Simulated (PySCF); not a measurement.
# C9H9 (doublet): what the fields show

| atom | x (Å) | y (Å) | z (Å) |
| --- | --- | --- | --- |
| C | 0.5000 | 0.8321 | 0.9960 |
| C | 0.1652 | 0.0039 | -0.0034 |
| C | -1.1421 | -0.4484 | -0.4848 |
| C | -2.2721 | -0.6726 | 0.4882 |
| C | -2.3256 | 0.4857 | -0.4495 |
| C | 1.4698 | -0.4273 | -0.6123 |
| C | 2.5381 | -0.4457 | 0.4650 |
| C | 1.9812 | 0.8618 | 0.9423 |
| C | 2.4815 | 0.6935 | -0.4608 |
| H | -0.1061 | 1.3707 | 1.6944 |
| H | -1.0802 | -1.1275 | -1.3275 |
| H | -2.0724 | -0.4778 | 1.5304 |
| H | -2.9321 | -1.5094 | 0.3159 |
| H | -2.1620 | 1.4742 | -0.0491 |
| H | -3.0231 | 0.4544 | -1.2729 |
| H | 1.5088 | -1.1075 | -1.4527 |
| H | 3.2888 | -1.1383 | 0.7798 |
| H | 3.1734 | 1.1844 | -1.1109 |

Geometry: GFN2-xTB.

Method: PySCF 2.14.0, density-fitted response routines, UKS B3LYP, pcH-1 on C H, non-relativistic, mean-field spin-orbit, GIAO.

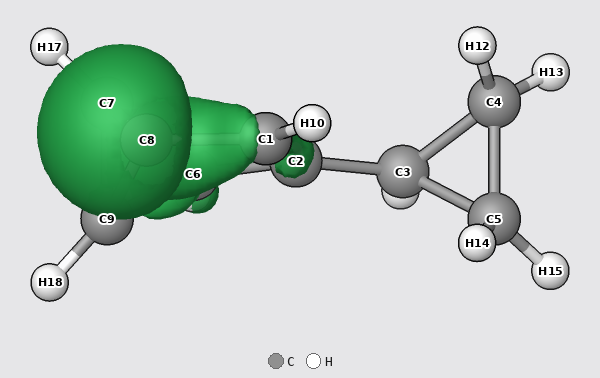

Figure 1. Isosurface of the spin density (α minus β) at +0.03 e/Å³ (green), seen from one side.

**Describe the spin distribution.**

The unpaired spin (1 electron) lies mostly on C8 (about 0.8), in electrons by Hirshfeld's partition.

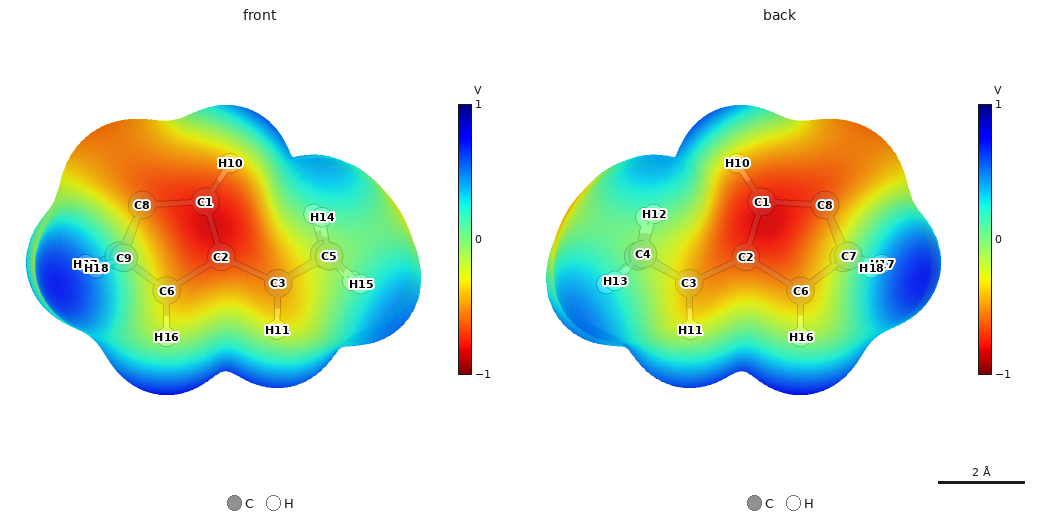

Figure 2. The electrostatic potential painted on the density surface at 0.001 e/bohr³, seen from the front and from behind; the colour scale runs from red (negative) to blue (positive).

**Which sites attract a positive test charge, and which a negative one?**

A positive charge is drawn to the negative regions and a negative charge to the positive ones. The most negative region (about −0.8 V) lies over C1, C2, C7 and C9, the most positive (about +0.7 V) over H16, H17 and H18.

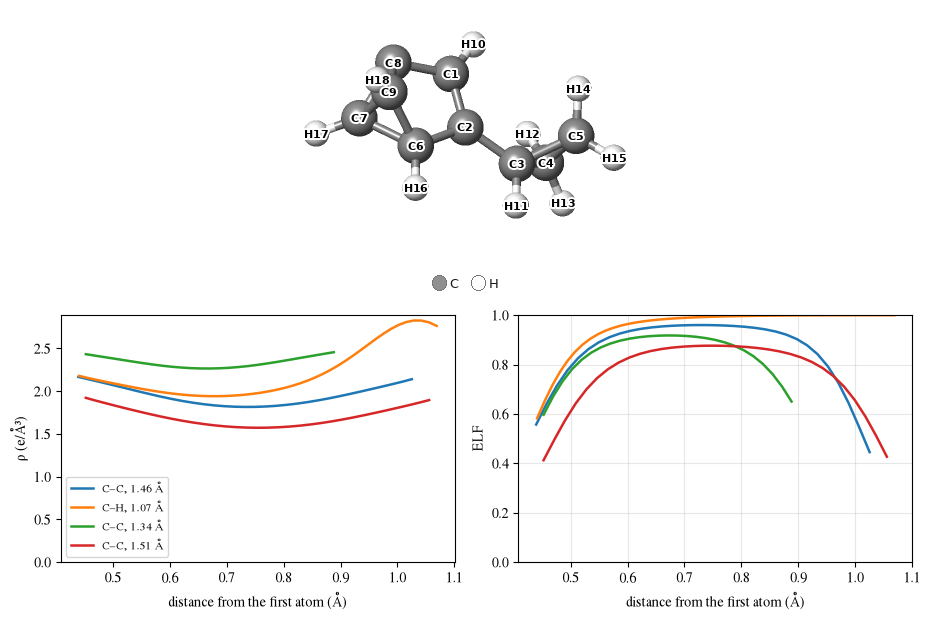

Figure 3. Total electron density and electron localisation function along straight lines between neighbouring atoms. The curves leave out the atomic cores. The structure is drawn too.

**What kind of bonding do the profiles show?**

C–C (1.46 Å): ρ at the midpoint is about 1.8 e/Å³; the ELF peaks at about 0.95 between the atoms; a covalent bond.
C–H (1.07 Å): the density is about 2 e/Å³ at the midpoint; the ELF climbs to about 1 towards the hydrogen, as it does in any bond to H: a covalent bond by its length.
C–C (1.34 Å): ρ is about 2.3 e/Å³ halfway; the ELF peaks at about 0.90 between the atoms: a multiple bond.
C–C (1.51 Å): ρ is about 1.6 e/Å³ halfway; the ELF peaks at about 0.90 between the atoms: a covalent bond.

Timing: the PySCF run behind this (18 atoms in its input) took 52 s on one thread of AMD EPYC 9R45, with a peak memory of 0.97 GiB. The host was shared, so the time is rough.
